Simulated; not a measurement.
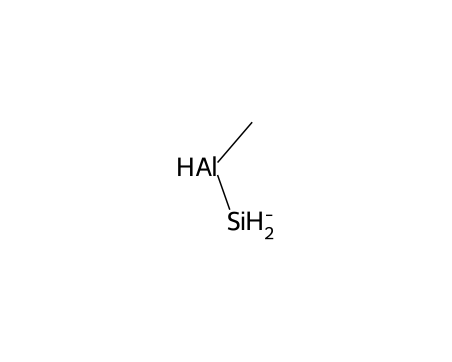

The picture comes from a calculation with the program.

2D structure. The species has charge −1 and is a spin singlet.

Question: Transcribe the drawing into SMILES.

Answer: [CH3][AlH][SiH2-]

Question: What is the molecular formula?

Answer: CH6AlSi, charge -1.

Cost: the PBE0-D4/def2-TZVPD relaxation behind this (9 atoms in its input) took 80 s (wall time) on 2 threads of Arm Neoverse V2. The host was shared, and the program was a development build.
